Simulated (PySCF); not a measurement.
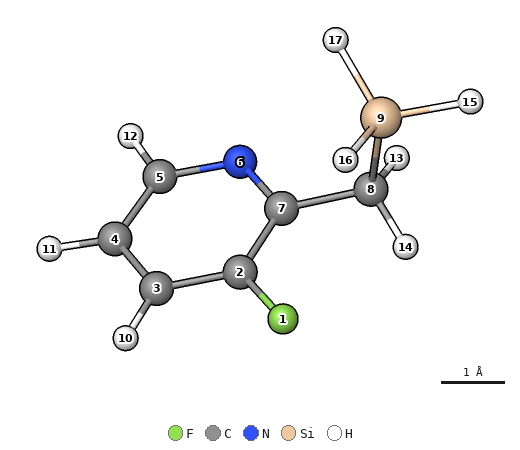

**Figure 1.** The structure (ball-and-stick view, seen at a tilt; atoms are numbered from 1 in the order of the input).

Run report: C6H8FNSi, NMR shielding calculation

The run: NMR shielding calculation of C6H8FNSi, SMILES Fc1cccnc1C[SiH3]. Method and program: GIAO PBE/ANO-RCC-VDZP NMR shielding, non-relativistic, gas phase (PySCF 2.14.0).

The geometry comes from this level: GFN2-xTB. It belongs to a series of runs on one base structure; here: PBE/ANO-RCC-VDZP; guess sap. Figures and captions count atoms from 1; the log counts them from 0 in places.

## Input
```
{"job": {"kind": "nmr", "xc": "PBE", "basis": "ANO-RCC-VDZP", "pop": true, "scf": {"guess": "sap"}}, "charge": 0, "multiplicity": 1}
F     -0.172266    -2.241184    -0.104486
C     -0.723786    -1.004980    -0.097020
C     -2.030464    -0.849401     0.313982
C     -2.556457     0.435002     0.309371
C     -1.738429     1.471961    -0.106660
N     -0.488231     1.306118    -0.502268
C      0.039862     0.089295    -0.512487
C      1.451799    -0.063262    -0.929254
Si     2.588632    -0.072953     0.612482
H     -2.607709    -1.706643     0.625575
H     -3.572594     0.616865     0.620397
H     -2.096884     2.492545    -0.131139
H      1.722041     0.768004    -1.576983
H      1.581267    -0.995787    -1.476870
H      3.963973    -0.239014     0.140707
H      2.208519    -1.187512     1.480478
H      2.423730     1.192976     1.324264
```

The first line tells a small driver script what to run in PySCF; the rest is the geometry in Å.

Hardware: 1 CPU thread, shared host.

Run as:
```bash
OMP_NUM_THREADS=1 python <driver script> task.json out
```

## What the program printed
```
final grid: 144752 points
cycle   1  E = -516.0302792806  dE =  1.521e+02  |g| = 1.101e+01  |ddm| = 9.849e+01
cycle   2  E = -386.5264492832  dE =  1.295e+02  |g| = 1.708e+01  |ddm| = 1.009e+02
cycle   3  E = -638.9483627248  dE = -2.524e+02  |g| = 9.001e+00  |ddm| = 2.197e+01
cycle   4  E = -614.3663184404  dE =  2.458e+01  |g| = 1.109e+01  |ddm| = 1.816e+01
cycle   5  E = -660.2280199207  dE = -4.586e+01  |g| = 6.308e+00  |ddm| = 2.101e+01
cycle   6  E = -660.6655274407  dE = -4.375e-01  |g| = 5.485e+00  |ddm| = 1.969e+01
cycle   7  E = -657.3440570507  dE =  3.321e+00  |g| = 6.286e+00  |ddm| = 1.901e+01
cycle   8  E = -676.4387628697  dE = -1.909e+01  |g| = 1.356e+00  |ddm| = 1.206e+01
cycle   9  E = -676.0176877477  dE =  4.211e-01  |g| = 1.981e+00  |ddm| = 3.163e+00
cycle  10  E = -676.8600984211  dE = -8.424e-01  |g| = 4.442e-01  |ddm| = 2.166e+00
cycle  11  E = -676.8857916504  dE = -2.569e-02  |g| = 3.152e-01  |ddm| = 7.328e-01
cycle  12  E = -676.9081904032  dE = -2.240e-02  |g| = 1.283e-01  |ddm| = 4.201e-01
cycle  13  E = -676.9118167662  dE = -3.626e-03  |g| = 2.479e-02  |ddm| = 1.249e-01
cycle  14  E = -676.9119509765  dE = -1.342e-04  |g| = 1.016e-02  |ddm| = 3.344e-02
cycle  15  E = -676.9119752868  dE = -2.431e-05  |g| = 4.023e-03  |ddm| = 1.428e-02
cycle  16  E = -676.9119790422  dE = -3.755e-06  |g| = 1.660e-03  |ddm| = 6.102e-03
cycle  17  E = -676.9119797714  dE = -7.293e-07  |g| = 3.330e-04  |ddm| = 1.981e-03
cycle  18  E = -676.9119797892  dE = -1.780e-08  |g| = 2.183e-04  |ddm| = 5.179e-04
cycle  19  E = -676.9119798010  dE = -1.173e-08  |g| = 5.186e-05  |ddm| = 2.478e-04
cycle  20  E = -676.9119798015  dE = -4.845e-10  |g| = 2.868e-05  |ddm| = 6.483e-05
converged SCF energy = -676.9119798015

GIAO shielding tensors (ppm)
atom      isotropic    diamagn.    paramagn.     s11        s22        s33       span
  0 F      293.827     473.951    -180.124    243.112    267.868    370.501    127.390
  1 C       25.354     257.420    -232.066    -46.070     38.549     83.582    129.652
  2 C       67.734     254.234    -186.500    -14.062     44.796    172.468    186.530
  3 C       67.699     252.344    -184.645    -29.585     63.110    169.572    199.158
  4 C       44.128     252.483    -208.355    -54.759     39.448    147.695    202.454
  5 N      -74.124     327.790    -401.914   -344.573   -137.243    259.444    604.017
  6 C       37.582     256.940    -219.358    -30.837      4.297    139.285    170.122
  7 C      165.382     243.694     -78.312    150.891    158.495    186.759     35.868
  8 Si     467.214     889.304    -422.090    427.426    452.947    521.269     93.843
  9 H       24.236      31.512      -7.277     21.734     23.623     27.350      5.617
 10 H       24.419      29.761      -5.342     21.998     23.934     27.326      5.328
 11 H       23.058      30.955      -7.896     19.556     23.142     26.478      6.921
 12 H       29.177      30.843      -1.666     25.465     27.281     34.784      9.319
 13 H       28.669      31.337      -2.668     24.499     28.803     32.703      8.205
 14 H       27.359      28.568      -1.208     24.496     24.629     32.953      8.457
 15 H       27.655      31.630      -3.975     23.623     27.586     31.755      8.133
 16 H       27.807      31.239      -3.432     24.289     26.720     32.411      8.122
```

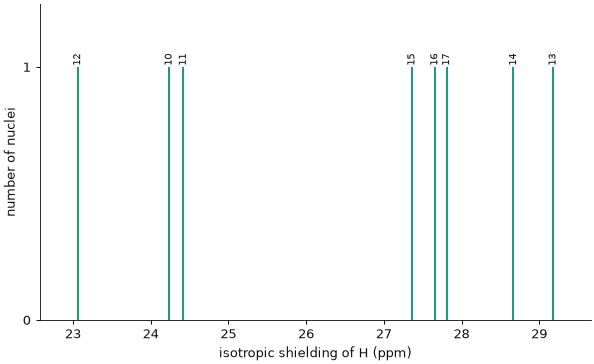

**Figure 2.** Isotropic shieldings of the hydrogen nuclei in this fixed geometry, labelled by atom number; shielding grows to the right, so chemical shift grows to the left. The least shielded is H12 (23.1 ppm), the most shielded H13 (29.2 ppm).

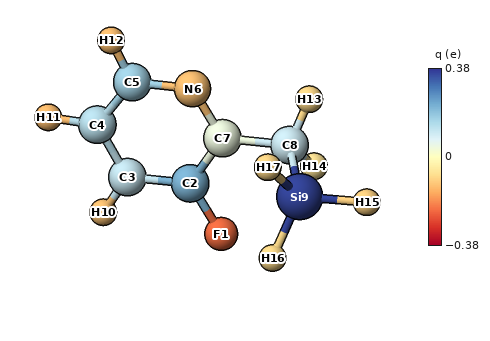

**Figure 3.** Mulliken charges, as the colour of each atom (ball-and-stick view, seen at a tilt; atoms are numbered from 1 in the order of the input). By element: F −0.22, C +0.04 to +0.21, N −0.12, Si +0.36 and H −0.12 to −0.07 e.

## Results in brief

| quantity | value |
| --- | --- |
| outcome | converged |
| total energy | −676.911980 hartree |
| HOMO | −5.90 eV |
| LUMO | −1.69 eV |
| dipole moment | 1.33 D |
| isotropic shielding, F | 293.8 ppm |
| isotropic shielding, C | 25.4 to 165.4 ppm |
| isotropic shielding, N | −74.1 ppm |
| isotropic shielding, Si | 467.2 ppm |
| isotropic shielding, H | 23.1 to 29.2 ppm |
| wall time | 9 min |
| peak memory | 0.72 GiB |

## Notes

Settings noted for this run: PBE/ANO-RCC-VDZP; guess sap.

Hardware used: one thread of Intel Xeon at 2.5 GHz. The machine was shared with other jobs.
